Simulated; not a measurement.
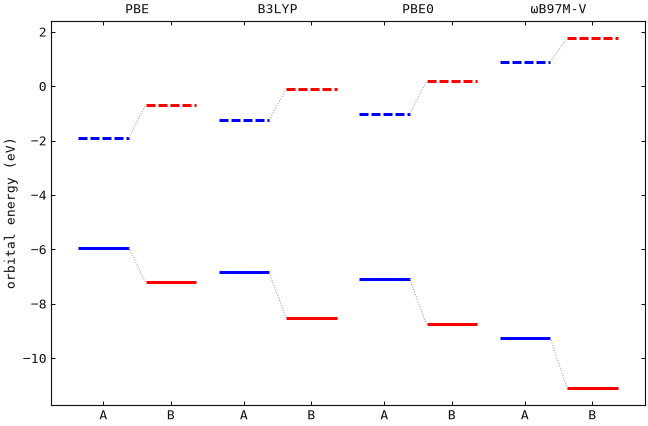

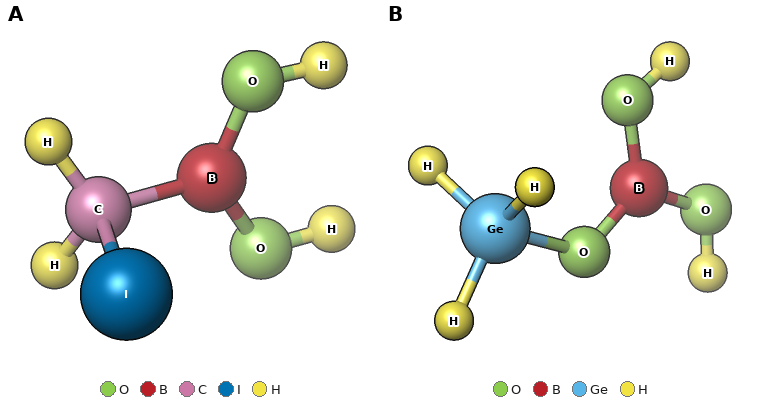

One change: A, CH₄BIO₂ (SMILES OB(O)CI), becomes B, BGeH₅O₃ (SMILES OB(O)[O][GeH3]). CH₂I (bound through C) on B is replaced by GeH₃O (bound through O). HOMO (solid) and LUMO (dashed) computed in def2-TZVPP at PBE0-D4/def2-TZVP geometries, both minima by their frequencies, gas phase. Empty levels above zero depend strongly on the basis.

### What does the change do to HOMO and LUMO?

PBE: the HOMO falls by 1.28 eV, the LUMO rises by 1.22 eV, and the separation goes from 4.03 to 6.53 eV. B3LYP: the HOMO falls by 1.67 eV, the LUMO rises by 1.13 eV, and the separation goes from 5.60 to 8.40 eV. PBE0: the HOMO falls by 1.67 eV, the LUMO rises by 1.19 eV, and the separation goes from 6.08 to 8.94 eV. ωB97M-V: the HOMO falls by 1.85 eV, the LUMO rises by 0.87 eV, and the separation goes from 10.13 to 12.85 eV.

### Do the functionals agree on the effect?

They agree on the direction for both levels; the HOMO shift lies between −1.85 and −1.28 eV and the LUMO shift between 0.87 and 1.22 eV, while the separations themselves differ by up to 6.3 eV between functionals.

Known limits of this run: core potentials past krypton; spin-orbit coupling is left out, and with I it can shift these values; one conformer of each flexible molecule.
